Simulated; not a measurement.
# SnC (honeycomb monolayer): band edges against the vacuum level

How far do hybrids and GW move each band edge of SnC (honeycomb monolayer) on an absolute scale?

Calculated with an electronic-structure code; density functionals and G0W0, plane waves, PAW, Coulomb interaction cut off across the vacuum.

## 1. Starting point

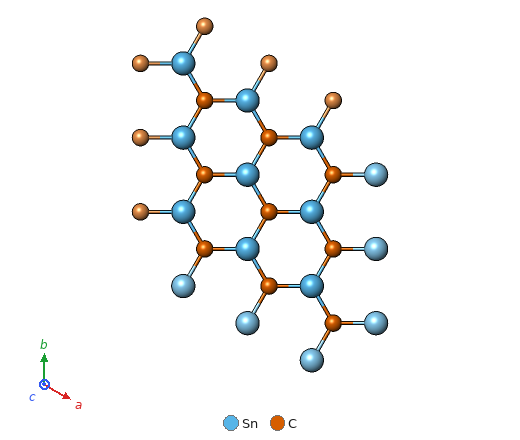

The starting structure, seen from above (tin blue, carbon orange). 3×3×1 cells are drawn. Some periodic images of atoms are drawn too.

The cell holds 2 atoms: 1 Sn and 1 C. Its edges and angles: a = 3.556 Å, b = 3.556 Å, c = 23.200 Å, α = 90.0°, β = 90.0°, γ = 120.0°. Vacuum lies along c.

As a file:

```cif
data_structure
_symmetry_space_group_name_H-M 'P 1'
_symmetry_Int_Tables_number 1
_cell_length_a 3.5557
_cell_length_b 3.5557
_cell_length_c 23.2000
_cell_angle_alpha 90.000
_cell_angle_beta 90.000
_cell_angle_gamma 120.000
_cell_volume 254.03
loop_
_atom_site_label
_atom_site_type_symbol
_atom_site_fract_x
_atom_site_fract_y
_atom_site_fract_z
_atom_site_occupancy
Sn1 Sn 0.33333 0.66667 0.50000 1
C2 C 0.66667 0.33333 0.50000 1
```

The structure was relaxed with PBEsol-D3(BJ). The runs that relaxed it are not among those shown. The Coulomb interaction is cut off across the vacuum.

## 2. PBEsol, 6×6×1 mesh

The cheap functional maps the bands first; the places of the edges decide which points the dearer methods must see.

This step: DFT, PBEsol, plane waves, PAW; PAW set soft_1.

input.yaml

```yaml
crystal:
  lattice:
    - [3.5557480659, 0.0, 0.0]
    - [-1.7778740329, 3.0793681545, 0.0]
    - [0.0, 0.0, 23.2]
  atoms:
    - { symbol: Sn, position: [0.3333333333, 0.6666666667, 0.5] }
    - { symbol: C, position: [0.6666666667, 0.3333333333, 0.5] }
  periodic: [true, true, false]
kpoints:
  mp_grid: { grid: [6, 6, 1] }
  band_path:
    path:
      - [0, 0, 0]
      - [0.5, 0, 0]
      - [0.3333333333333, 0.3333333333333, 0]
      - [0, 0, 0]
    npoints: 10
hamiltonian:
  xc: pbesol
  pseudopotentials: { kind: paw, paw: { folder: soft_1 }, xc_functional: pbe }
scf:
  occupations: { method: fermi_dirac, width: 0.02 }
  n_extra_bands: 4
output:
  eigenvalues: true
  write_density: true
  write_potential: true
  elf: true
  volumetric_format: npy
```

Run with:

```
dft run input.yaml --threads 8 --pin off --max-ram 17510MiB --backend cpu --events-out ev --progress --plain --runs-dir out
```

Numbers of over 12 decimals in the logs are rounded to 6 here.

The log of the run:

```text
scf.n_extra_bands = 4 over 9 filled bands (N_el = 18.0): the run solves 13 bands
Engine: dft, x86_64-unknown-linux-gnu
Pseudopotentials: kind: paw
Pseudopotential: Sn, paw, valence charge 14, recommended cutoff 420 eV (normal), soft_1/Sn.paw
Pseudopotential: C, paw, valence charge 4, recommended cutoff 420 eV (normal), soft_1/C.paw
Functional definition: PBEsol
  exchange = pbesol_x
  correlation = pbesol_c
Crystal: 2 atoms, lattice volume = 254.027 Å³
Basis set: ecut = 420 eV, 4907 PW (Γ)
Bands: 13, of which v1, the nominal top of the filled ones, is band 9 counted from 1 (8 counted from 0)
Symmetry: 12 space group operations
Space group: P-6m2 (ITA 187), of the structure as read, at distance tolerance 6.3e-5 Å
k-points: 7 of 36 (time reversal used)
Non-local potential: Sn, projectors of the file, l = 0: 2, l = 1: 2, l = 2: 2, l = 3: 1
Non-local potential: C, projectors of the file, l = 0: 2, l = 1: 2, l = 2: 1
PAW form: soft (Blöchl's): semilocal exchange-correlation on the pseudo side does not see the compensation charge
PAW frozen core: Sn, regenerated for the run's functional, and the local potential with it (the file was generated under x = pbe(κ = 0.804, μ = 0.219515), c = pbe(β = 0.066725))
PAW frozen core: C, regenerated for the run's functional, and the local potential with it (the file was generated under x = pbe(κ = 0.804, μ = 0.219515), c = pbe(β = 0.066725))
PAW one-centre angular grid: Sn, 590 points (default); XC on 64 Gauss nodes
PAW one-centre angular grid: C, 110 points (default); XC on 64 Gauss nodes
Initial density: superposition of atomic densities (neutral atoms: chi_scale 0, normalization atom)
Initial wavefunctions: pseudopotential atomic-orbital guess
Functional: x = pbesol(κ = 0.804, μ = 0.123457), c = pbesol(β = 0.046)
SCF iter   1: F=—  HF=-6196.218513 eV  |F-HF|=—  |Δ(HF+E_count)|=         —  Δρ=4.52e-2  dr2=9.25e0  ethr=3.10e-3  ⟨swp⟩=11.9  Hψ=878  notcnv=0
preconditioner: auto → none  [insulator: Δε(μ)=2.291 eV  Ē_g=18.774 eV  σ=0.020 eV  W_gap=1.00  n_scr=12 (ndim 8)  ℏωp=9.9 eV  f_vac=0.771  D(μ)=0.00/eV (n_scr^D=0)  ε∞_Penn≈1.3]
SCF iter   2: F=—  HF=-6194.739249 eV  |F-HF|=—  |Δ(HF+E_count)|=    1.48e0  Δρ=3.39e-2  dr2=3.74e0  ethr=3.10e-3  ⟨swp⟩=5.1  Hψ=347  notcnv=0
SCF iter   3: F=—  HF=-6193.800939 eV  |F-HF|=—  |Δ(HF+E_count)|=   9.38e-1  Δρ=6.50e-3  dr2=7.24e-2  ethr=3.10e-3  ⟨swp⟩=4.1  Hψ=271  notcnv=0
SCF iter   4: F=—  HF=-6193.793601 eV  |F-HF|=—  |Δ(HF+E_count)|=   7.34e-3  Δρ=2.38e-3  dr2=1.33e-2  ethr=4.02e-4  ⟨swp⟩=4.1  Hψ=209  notcnv=0
SCF iter   5: F=—  HF=-6193.789141 eV  |F-HF|=—  |Δ(HF+E_count)|=   4.46e-3  Δρ=7.93e-4  dr2=1.53e-3  ethr=7.39e-5  ⟨swp⟩=3.6  Hψ=200  notcnv=0
SCF iter   6: F=—  HF=-6193.788812 eV  |F-HF|=—  |Δ(HF+E_count)|=   3.29e-4  Δρ=1.17e-4  dr2=2.44e-5  ethr=8.49e-6  ⟨swp⟩=3.1  Hψ=202  notcnv=0
SCF iter   7: F=—  HF=-6193.788804 eV  |F-HF|=—  |Δ(HF+E_count)|=   8.08e-6  Δρ=5.01e-5  dr2=5.31e-6  ethr=1.36e-7  ⟨swp⟩=3.4  Hψ=221  notcnv=0
SCF iter   8: F=—  HF=-6193.788802 eV  |F-HF|=—  |Δ(HF+E_count)|=   2.03e-6  Δρ=1.57e-5  dr2=5.30e-7  ethr=2.95e-8  ⟨swp⟩=2.9  Hψ=180  notcnv=0
SCF iter   9: F=-6193.788802 eV  HF=-6193.788802 eV  |F-HF|=1.88e-8  |Δ(HF+E_count)|=   2.07e-7  Δρ=4.05e-6  dr2=3.09e-8  ethr=5.56e-10  ⟨swp⟩=6.7  Hψ=494  notcnv=0
SCF 1 converged in 9 iterations: F = -6193.788802 eV  dr2 = 3.09e-8
[...]
NSCF: frozen V_eff on 31 k-points
WARN: The output density's exchange-correlation potential varies sharply where the density is thin. Do not read a vacuum level from v_tot or v_xc, or from such a field of the output density. On a cell that repeats whose density bears no net charge and no dipole along the vacuum's axis use v_es (v_loc + v_h of the components); under efield.dipole_correction with no amplitude use v_es + v_field, which holds any externa [...]
SCF converged after 9 iterations
Free energy (F): -6193.788802 eV
Harris-Foulkes:  -6193.788802 eV  (|F-HF|=1.88e-8)
Internal energy: -6193.788802 eV  (E = F + TS)
E sigma→0 (E₀):  -6193.788802 eV
Fermi energy:    -4.027098 eV
--- Per-component energies (eV) ---
  E_band       = -333.490880
  E_kinetic    = 252.455586
  E_local      = -15032.639655  (includes V_loc(G=0)·N_el)
  E_nonlocal   = 170.999726
  E_hartree    = 7372.354830
  E_xc         = -169.468048
  E_vxc        = -135.722521  (∫ρ·V_xc dr)
  E_paw        = -4393.308117  (= ΣΔE_a)
  E_vpaw       = -333.293403  (= ΣTr[D̂ρ^β])
  E_aug_tail   = 0.000322  (compensation charges beyond the density's cutoff)
  E_ewald      = 5605.510614
  E_core_change = 0.305940  (= ΣΔE_core)
  E_smearing   = -0.000000  (= −TS)
  E_closure    = -0.000000  (closes the sum)
  Σ components = -6193.788802   (vs F -6193.788802, Δ=0.00e0)
--- Band table (eV; the first three rows and the last of 7) ---
  k-point 0: bands = [... 5 lower, -17.0771, -7.6958, -5.2198, -5.2198, -3.4537, -0.5281 (-0.5325°), -0.5072, 0.6082]
  k-point 1: bands = [... 5 lower, -16.7155, -7.3638, -7.2827, -5.8387, -2.2308, -0.3495 (-0.3505°), -0.0228, 0.8018]
  k-point 2: bands = [... 5 lower, -15.6725, -10.2559, -6.8076, -6.1621, -1.6973, -1.1998, 0.6754, 1.6387]
  k-point 6: bands = [... 5 lower, -14.1019, -11.8351, -9.3818, -4.6144, -2.5402, 0.7164, 1.7690, 2.7285]
  ° read free of the cell's end (the report's vacuum.weakly_bound_levels)
```

Wall time 1.1 s (8 threads of AMD EPYC 7B13 (Zen 3), shared host); peak memory 0.54 GiB.

This step gave:

```
filled bands                    : 9
gap                             : 1.161 eV
valence top at                  : K
conduction bottom at            : Γ
least direct gap                : 1.766 eV
cell height                     : 23.2 Å
thickness between outer atoms   : 0 Å
ionisation potential (top face) : 4.614 eV
electron affinity (top face)    : 3.454 eV
```

The gap is indirect, with the least direct gap 0.61 eV higher.

The planar mean of the electrostatic potential energy by height above the sheet's middle:

| height above the sheet's middle (Å) | planar mean of the electrostatic potential energy (eV) |
| --- | --- |
| -4 | -0.00101 |
| -3 | -0.0167 |
| -2 | -0.266 |
| -1 | -4.16 |
| 0 | -16.6 |
| 1 | -4.16 |
| 2 | -0.266 |
| 3 | -0.0167 |
| 4 | -0.00101 |

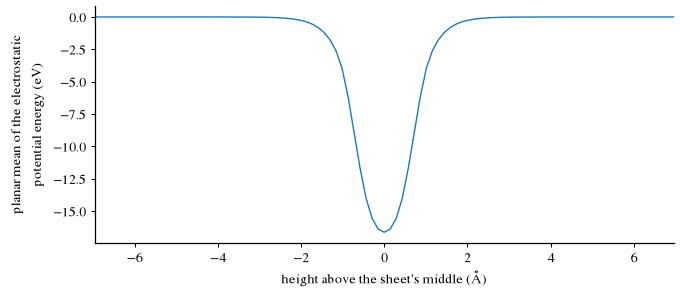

Planar mean of the electrostatic potential energy against height above the sheet's middle.

## 3. HSE06, 6×6×1 mesh

HSE06 mixes in a quarter of exact exchange at short range. Exchange couples all pairs of k points, which makes a full band path dear, so levels are read on the mesh and at chosen points.

This step: DFT, HSE06, plane waves, PAW; PAW set soft_1.

input.yaml

```yaml
crystal:
  lattice:
    - [3.5557480659, 0.0, 0.0]
    - [-1.7778740329, 3.0793681545, 0.0]
    - [0.0, 0.0, 23.2]
  atoms:
    - { symbol: Sn, position: [0.3333333333, 0.6666666667, 0.5] }
    - { symbol: C, position: [0.6666666667, 0.3333333333, 0.5] }
  periodic: [true, true, false]
kpoints:
  mp_grid: { grid: [6, 6, 1] }
  band_path:
    path: [[0.0, 0.0, 0.0], [0.5, 0.0, 0.0], [0.3333333333, 0.3333333333, 0.0]]
    npoints: 1
hamiltonian:
  xc: hse06
  pseudopotentials: { kind: paw, paw: { folder: soft_1 } }
scf:
  occupations: { method: fixed }
  n_extra_bands: 4
output:
  eigenvalues: true
```

The log of the run:

```text
[...]
davidson cushion auto → on  (no smearing: the cushion is to keep the highest requested band from converging to the state above it; pin scf.eigensolver.cushion to override)
Crystal: 2 atoms, lattice volume = 254.027 Å³
Basis set: ecut = 420 eV, 4907 PW (Γ)
Bands: 13, of which v1, the nominal top of the filled ones, is band 9 counted from 1 (8 counted from 0)
Symmetry: 12 space group operations
[...]
k-points: 7 of 36 (time reversal used)
[...]
iter 1 solved again at ethr=5.65e-2 eV; its pass at ethr=1.00e-1 eV (dr2=1.02e1 eV) is discarded
[...]
SCF iter   6: F=-6272.561393 eV  HF=-6272.561456 eV  |F-HF|=6.36e-5  |Δ(HF+E_count)|=   5.52e-4  Δρ=2.13e-4  dr2=8.88e-5  ethr=1.18e-5  ⟨swp⟩=4.6  Hψ=272  notcnv=0  defer=6
SCF 1 stopped early in 6 iterations: F = -6272.561393 eV  dr2 = 8.88e-5
[...]
NSCF: frozen V_eff on 3 k-points
hybrid SCF converged: 2 outer / 10 inner (+6 warm-up), last move |dexx| = 3.50e-7 eV, tail = 3.75e-8 eV
Stability not checked: this state was not tested for a lower state beside it, because the functional holds exact exchange (a hybrid, or Hartree-Fock), whose exchange loop this test does not read (fock_operator; see scf.lower_state_search)
Free energy (F): -6276.635854 eV
Frozen-core exchange: fock
[...]
Internal energy: -6276.635854 eV  (E = F + TS)
E sigma→0 (E₀):  -6276.635854 eV
Fermi energy:    -4.911289 eV
[...]
--- Band table (eV; the first three rows and the last of 7) ---
  k-point 0: bands = [... 5 lower, -18.7139, -8.3171, -5.5783, -5.5783, -2.9170, -0.3743, -0.3644, 0.7530]
  k-point 1: bands = [... 5 lower, -18.3208, -7.8514, -7.8379, -6.2421, -1.7277, -0.0713, 0.2007, 1.0229]
  k-point 2: bands = [... 5 lower, -17.2000, -11.0171, -7.2926, -6.5920, -1.0647, -0.6629, 0.9462, 1.7028]
  k-point 6: bands = [... 5 lower, -15.5981, -12.6474, -10.0576, -4.9113, -2.0834, 1.6068, 2.2067, 3.3784]
  the weakly bound empty levels are not read free of the cell's end (exact_exchange)
```

The job ended after 17 s (8 threads; peak memory 2.8 GiB; 1.9 min of CPU time).

Numbers from this step:

- gap: 1.994 eV
- valence top at: K
- conduction bottom at: Γ
- least direct gap: 2.661 eV
- cell height: 23.2 Å
- thickness between outer atoms: 0 Å
- ionisation potential (top face): 4.911 eV
- electron affinity (top face): 2.917 eV
- exact-exchange fraction: 0.25

The gap stands +0.83 eV against PBEsol.

## 4. G0W0@PBEsol, 160 bands, 6×6×1 mesh

G0W0 replaces the xc potential by the self-energy, built once from these orbitals. Only a window of levels is corrected, while the sums run over the empty bands that the input names. This step takes PAW set soft_1 files.

This step: G0W0 on PBEsol, plane waves, PAW; PAW set soft_1.

input.yaml

```yaml
crystal:
  lattice:
    - [3.5557480659, 0.0, 0.0]
    - [-1.7778740329, 3.0793681545, 0.0]
    - [0.0, 0.0, 23.2]
  atoms:
    - { symbol: Sn, position: [0.3333333333, 0.6666666667, 0.5] }
    - { symbol: C, position: [0.6666666667, 0.3333333333, 0.5] }
  periodic: [true, true, false]
kpoints:
  mp_grid: { grid: [6, 6, 1] }
hamiltonian:
  xc: pbesol
  pseudopotentials: { kind: paw, paw: { folder: soft_1 }, xc_functional: pbe }
scf:
  occupations: { method: fixed }
gw:
  n_empty_bands: 151
  ecut_chi: 41
  qp_bands: [v2, c2]
  qp_kpoints: band_edges
  screening: { model: contour_deformation }
```

The log of the run:

```text
[...]
Crystal: 2 atoms, lattice volume = 254.027 Å³
Basis set: ecut = 420 eV, 4907 PW (Γ)
Bands: 13, of which v1, the nominal top of the filled ones, is band 9 counted from 1 (8 counted from 0)
Symmetry: 12 space group operations
[...]
k-points: 7 of 36 (time reversal used)
[...]
1    11     -0.3496    -3.7364    -2.6983    -6.9650  0.7303     0.1882     0.1807  root
[...]
6     8     -9.3818   -17.1109     3.4589   -13.4151  0.6272    -9.6232    -9.6186  root
     6     9     -4.6144   -15.4655     1.7288   -13.6021  0.6964    -4.7497    -4.7490  root
     6    10     -2.5403    -6.9126    -3.0549   -10.6355  0.7313    -1.8489    -1.8722  root
     6    11      0.7164    -8.6830    -4.7465   -14.4768  0.6561     1.8615     1.7637  root
[key lines of the parts left out:]
SCF converged after 8 iterations
Free energy (F): -6193.788802 eV
Fermi energy:    -4.614360 eV
```

Wall time 9.9 s (8 threads); peak memory 1.7 GiB; 67 s of CPU time.

Numbers from this step:

- bands summed: 160
- plane waves in the screening matrix: 139
- G0W0 gap on the mesh: 2.170 eV
- k of the valence top: 0.3333, 0.3333, 0
- k of the conduction bottom: 0, 0, 0
- starting gap on the mesh: 1.161 eV
- least direct G0W0 gap on the computed points: 2.624 eV

The gap on the mesh goes from 1.16 eV to 2.17 eV, a correction of +1.01 eV. Between the two edge states, bare exchange in place of the xc potential would open the gap by 5.91 eV, and correlation takes back 4.90 eV.

## 5. G0W0@PBEsol, 383 bands, 6×6×1 mesh

Another rung: the empty bands reach about as high as the screening cutoff, so the two stay in balance.

Edit input.yaml of step 4 so:

```diff
@@ -16,5 +16,6 @@
   occupations: { method: fixed }
+  convergence: { dr2_threshold: 1.0e-10 }
 gw:
-  n_empty_bands: 151
-  ecut_chi: 41
+  n_empty_bands: 374
+  ecut_chi: 75.0
   qp_bands: [v2, c2]
```

The log of the run:

```text
[...]
Crystal: 2 atoms, lattice volume = 254.027 Å³
Basis set: ecut = 420 eV, 4907 PW (Γ)
Bands: 13, of which v1, the nominal top of the filled ones, is band 9 counted from 1 (8 counted from 0)
Symmetry: 12 space group operations
[...]
k-points: 7 of 36 (time reversal used)
[...]
1    11     -0.3496    -3.7368    -2.8529    -6.9657  0.7340     0.0292     0.0262  root
[...]
6     8     -9.3819   -17.1110     3.2295   -13.4151  0.6287    -9.8690    -9.8483  root
     6     9     -4.6145   -15.4657     1.4576   -13.6021  0.6900    -5.0277    -5.0204  root
     6    10     -2.5403    -6.9125    -3.2554   -10.6356  0.7306    -2.0624    -2.0727  root
     6    11      0.7163    -8.6829    -5.0127   -14.4767  0.6514     1.5493     1.4975  root
[key lines of the parts left out:]
SCF converged after 11 iterations
Free energy (F): -6193.788802 eV
Fermi energy:    -4.614515 eV
```

It took 51 s on 8 threads; peak memory 4.6 GiB; 6 min of CPU time.

This step gave:

```yaml
bands_summed: 383
plane_waves_in_the_screening_matrix: 399
g0w0_gap_on_the_mesh: 2.284 eV
k_of_the_valence_top: 0.3333, 0.3333, 0
k_of_the_conduction_bottom: 0, 0, 0
starting_gap_on_the_mesh: 1.161 eV
least_direct_g0w0_gap_on_the_computed_points: 2.860 eV
```

Against the run with 6×6×1 mesh, 151 empty bands, screening to 41 eV, PAW set soft_1 files, the gap moves by +0.11 eV.

## 6. Edges on one scale

Energies in eV below the vacuum level of the top face. Times are wall times on 8 threads of AMD EPYC 7B13 (Zen 3), shared host, good to a factor of about two.

| level | mesh | ionisation potential | electron affinity | difference | time |
| --- | --- | --- | --- | --- | --- |
| PBEsol | 6×6×1 | 4.61 | 3.45 | 1.16 | 1.1 s |
| HSE06 | 6×6×1 | 4.91 | 2.92 | 1.99 | 17 s |
| G0W0@PBEsol, 160 bands | 6×6×1 | 4.75 | 2.58 | 2.17 | 9.9 s |
| G0W0@PBEsol, 383 bands | 6×6×1 | 5.02 | 2.74 | 2.28 | 51 s |

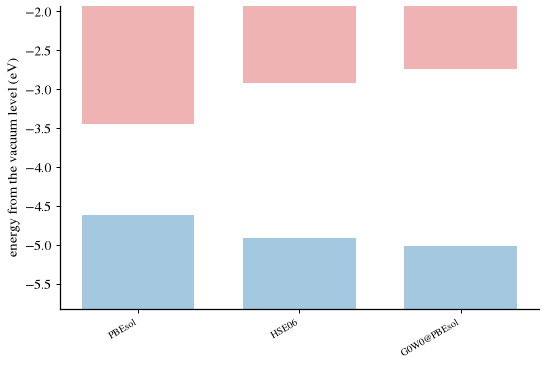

Valence (lower) and conduction (upper) bands against the vacuum level.

## 7. Results

```yaml
pbesol: IP 4.61 eV, EA 3.45 eV
hse06: IP 4.91 eV, EA 2.92 eV
g0w0_pbesol_383_bands_short_of_the_band_limit: IP 5.02 eV, EA 2.74 eV
estimated_g0w0_limit: IP 5.22 eV, EA 2.85 eV
known_limits: not at the basis limit; coarse mesh for a sheet; no spin-orbit coupling
```

From 160 to 383 bands the ionisation potential grows by +0.27 eV while the gap changes by +0.11 eV. A line in one over the bands estimates limits of 5.22 eV and 2.85 eV. Against PBEsol, G0W0 at that limit moves the valence edge by −0.60 eV and the conduction edge by +0.60 eV. Absolute G0W0 levels, the valence edge above all, usually converge more slowly with bands than the gap, and all values hold for this one mesh. The mesh in the plane is coarse for a sheet; gap and any exciton binding can still move on denser ones. The many-body steps are scalar-relativistic: spin-orbit coupling is not in them.

[Paths, hosts, dates, memory and timing lines, banners, echoed tables and standing remarks are left out of the program output.]

[Logs are printed without paths, hosts, clocks, repeated set-up lines and the standing remarks that a program may print on its own settings, such as how far it seeks lower states.]

[Runs of the session that timed out or met a known fault of the program may be left out.]

[Cells called generated may have been cut or substituted from an entry of the Crystallography Open Database or the Materials Project.]

[Hosts, paths, dates, database ids (printed as entryN), source tags and the programs' standing remarks are cut or masked in the printed files.]
